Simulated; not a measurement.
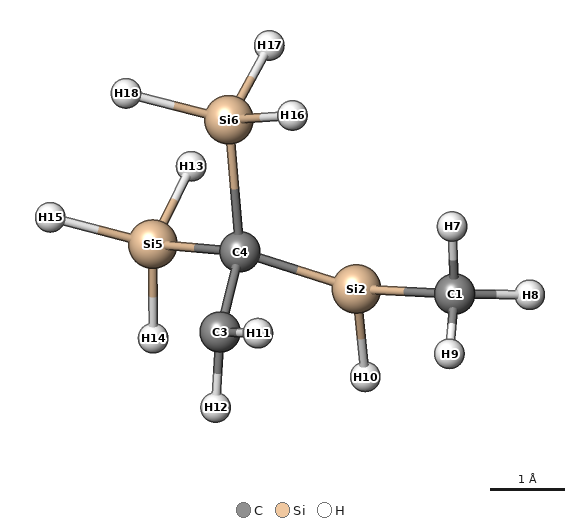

This is the input geometry for a relaxation of C$_{3}$H$_{12}$Si$_{3}$. Style: ball-and-stick. Shown at a tilt.

The run prepares the start of a later molecular dynamics calculation, from a guessed geometry.

Method: RKS B3LYP/STO-3G.

The input:
```yaml
crystal:
  periodic: [false, false, false]
  atoms:
    - { symbol: C, position_ang: [2.1167, 0.6718, 1.377] }
    - { symbol: Si, position_ang: [0.9676, 0.8346, -0.1318] }
    - { symbol: C, position_ang: [0.4852, -1.3795, -0.4986] }
    - { symbol: C, position_ang: [-0.3363, -0.2245, -0.3523] }
    - { symbol: Si, position_ang: [-1.4558, 0.1868, -1.9076] }
    - { symbol: Si, position_ang: [-1.6328, -0.2609, 1.1044] }
    - { symbol: H, position_ang: [1.5196, 0.5334, 2.2804] }
    - { symbol: H, position_ang: [2.6643, 1.6646, 1.5015] }
    - { symbol: H, position_ang: [2.8003, -0.0759, 1.2977] }
    - { symbol: H, position_ang: [1.7775, 1.1111, -1.3214] }
    - { symbol: H, position_ang: [1.0122, -1.7807, 0.4146] }
    - { symbol: H, position_ang: [1.1444, -1.4872, -1.3651] }
    - { symbol: H, position_ang: [-2.1157, 1.5636, -1.7362] }
    - { symbol: H, position_ang: [-0.6206, 0.2382, -3.0789] }
    - { symbol: H, position_ang: [-2.5277, -0.8284, -2.0939] }
    - { symbol: H, position_ang: [-0.8993, -0.5777, 2.3734] }
    - { symbol: H, position_ang: [-2.2315, 1.092, 1.2865] }
    - { symbol: H, position_ang: [-2.7055, -1.27, 0.9021] }
basis:
  gaussian: { orbitals: STO-3G }
hamiltonian:
  xc: b3lyp
relax:
  f_tol: 0.02
  max_steps: 40
scf:
  lower_state_search: "off"
output:
  orbitals: {}
```

Launched with:
```bash
dft run input.yaml --threads 1 --pin off --max-ram 2048MiB --backend cpu --events-out ev --progress --plain --runs-dir out
```

> Predict the outcome.

The atom that moves furthest after the best rigid fit is H9 (0.75 Å). Largest moves by element: H 0.75 Å, Si 0.58 Å, C 0.16 Å. Some distances before and after: Si2–C3 2.296 → 1.834 Å, C3–C4 1.425 → 1.592 Å, Si2–C4 1.694 → 1.852 Å, Si5–H13 1.536 → 1.446 Å. New bonds form, among them: Si2–C3 (2.30 → 1.83 Å). Bond angles that change, for instance: Si2–C4–C3 94.4° → 63.8°, Si5–C4–Si6 102.5° → 114.2°, Si2–C4–Si6 115.2° → 120.3°. After 15 accepted moves (18 points after the start) the energy has fallen by 325.0 kJ/mol. The largest force component goes from 9.4 to 0.0033 eV/Å. The line search rejected the trial steps at points 11, 12, 14 of the run, counted from 0. The forces were under the threshold at step 13 (counted from 0), but the run went on from there. Cost: 78 s on 1 thread of Arm Neoverse V1, on a shared host, peak memory 0.12 GiB.

The structure at the end:

```xyz
18

C     2.0846    0.8208    1.4102
Si    1.2935    0.3621   -0.2251
C     0.6058   -1.3152   -0.5035
C    -0.4786   -0.1596   -0.3543
Si   -1.4121    0.2666   -1.9193
Si   -1.5489   -0.2484    1.1771
H     1.6153    0.2860    2.2451
H     1.9965    1.8973    1.6084
H     3.1538    0.5708    1.4114
H     1.8745    1.0374   -1.3617
H     0.6309   -2.0601    0.2994
H     0.6836   -1.7925   -1.4865
H    -2.0103    1.5785   -1.8125
H    -0.5210    0.2660   -3.0575
H    -2.4708   -0.6850   -2.1749
H    -0.7747   -0.6690    2.3229
H    -2.1259    1.0442    1.4715
H    -2.6335   -1.1887    1.0011
```

After the run, drawn alike:

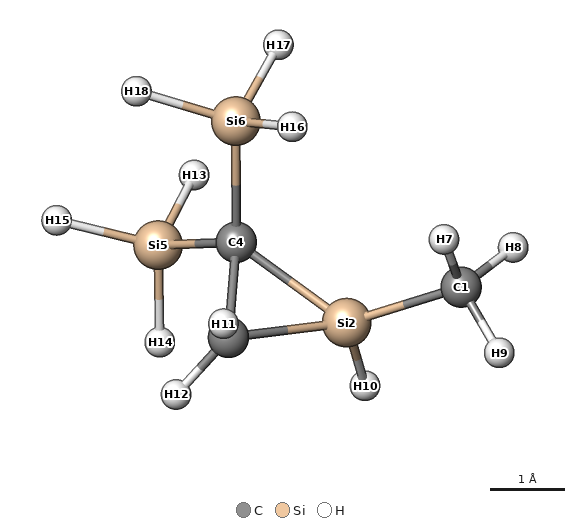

Limits of the set-up: STO-3G is a minimal basis, so the numbers are rough.
